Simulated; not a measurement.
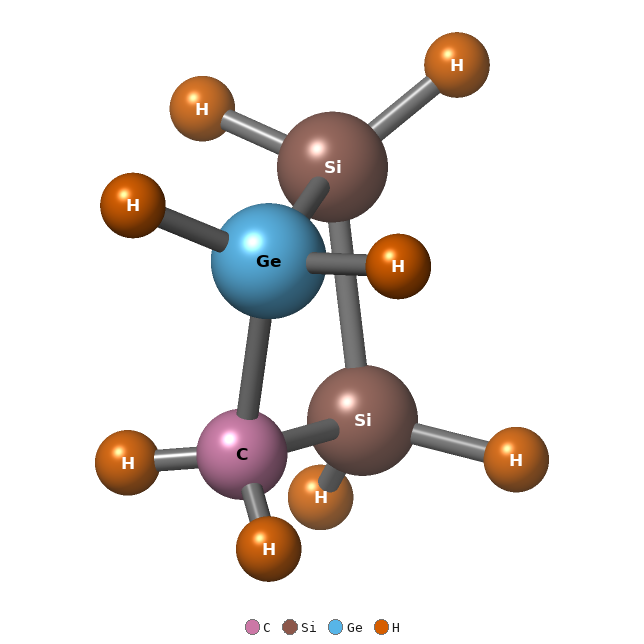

Starting geometry of the run.

The calculation was set up as follows.

```yaml
crystal:
  periodic: [false, false, false]
  atoms:
    - {symbol: C, position_ang: [-1.230175, 0.128871, -0.582224]}
    - {symbol: Si, position_ang: [-0.701236, 0.423318, 1.210029]}
    - {symbol: Si, position_ang: [1.367145, -0.617106, 0.813514]}
    - {symbol: Ge, position_ang: [0.592000, -0.021916, -1.376997]}
    - {symbol: H, position_ang: [-1.720331, -0.844028, -0.679317]}
    - {symbol: H, position_ang: [-1.875634, 0.886482, -1.027334]}
    - {symbol: H, position_ang: [-1.631475, -0.079868, 2.259397]}
    - {symbol: H, position_ang: [-0.480488, 1.879256, 1.440301]}
    - {symbol: H, position_ang: [1.346937, -2.092564, 1.016194]}
    - {symbol: H, position_ang: [2.632620, -0.059436, 1.357844]}
    - {symbol: H, position_ang: [0.687914, -1.015593, -2.549652]}
    - {symbol: H, position_ang: [1.089724, 1.357485, -1.847753]}
basis:
  gaussian: {orbitals: def2-SVP}
hamiltonian: {xc: {name: revPBE}}
md: {timestep: 0.5 fs, n_steps: 30, ensemble: nvt_langevin, temperature: 300, initial_velocities: maxwell_boltzmann, friction: 0.01, seed: 471}
```

It was started with:

```sh
dft run in.yaml --threads 4 --pin off --events-out ev --progress --plain --max-ram 10444MiB
```

Result (its end):

```
mean field -73419.43192184 eV, -2698.1143576492 hartree, gradient 1.9e-5 eV, S^2 0.000000; 1 other end points of the search recorded, 0 dependent functions left out
the calculation of the forces begins
reference -73419.43197252 eV, -2698.1143595116 hartree; 37, 37 occupied and 85, 85 virtual orbitals, 1365 factors
md step    30: t =    15.00 fs  T =   170.2 K  F+E_penalty+E_count = -73419.43192184 eV  E_kin = 0.263990 eV  (30 SCF iters)
Total energy: -73419.43197252 eV, -2698.1143595116 hartree
Atom 0 at    -1.364947     0.162787    -0.571264 Å, force     1.240300     0.246589    -0.135251 eV/Å
Atom 1 at    -0.651444     0.500112     1.208484 Å, force    -0.861120     0.021769    -0.355287 eV/Å
Atom 2 at     1.351264    -0.647564     0.820006 Å, force     0.305726     0.915167    -0.075462 eV/Å
Atom 3 at     0.597646    -0.032428    -1.380493 Å, force    -0.839579     1.513509     0.917197 eV/Å
Atom 4 at    -1.903325    -0.793623    -0.737241 Å, force     0.182393    -0.106849     0.227238 eV/Å
Atom 5 at    -2.021697     0.972085    -0.951705 Å, force     0.219187     0.087755    -0.147438 eV/Å
Atom 6 at    -1.607106     0.020914     2.241973 Å, force    -0.143333    -0.044086     0.517132 eV/Å
Atom 7 at    -0.475632     2.002118     1.356533 Å, force     0.116127    -0.195154     0.016356 eV/Å
Atom 8 at     1.272049    -2.089426     1.079875 Å, force     0.009793    -0.693208     0.134399 eV/Å
Atom 9 at     2.642224    -0.036711     1.306941 Å, force    -0.021118    -0.137547     0.032782 eV/Å
Atom 10 at     0.695013    -1.017467    -2.458651 Å, force     0.082622    -1.207158    -1.375416 eV/Å
Atom 11 at     1.222918     1.336329    -1.907901 Å, force    -0.290998    -0.400786     0.243751 eV/Å
Dipole moment:    -0.002167    -0.079878    -0.053360 e Å
```

Self-consistency was reached.

Cost: the calculation behind this (12 atoms in its input) took 44 s on 4 threads of Arm Neoverse V1. The host was shared, so the time is rough. The program was a development build.
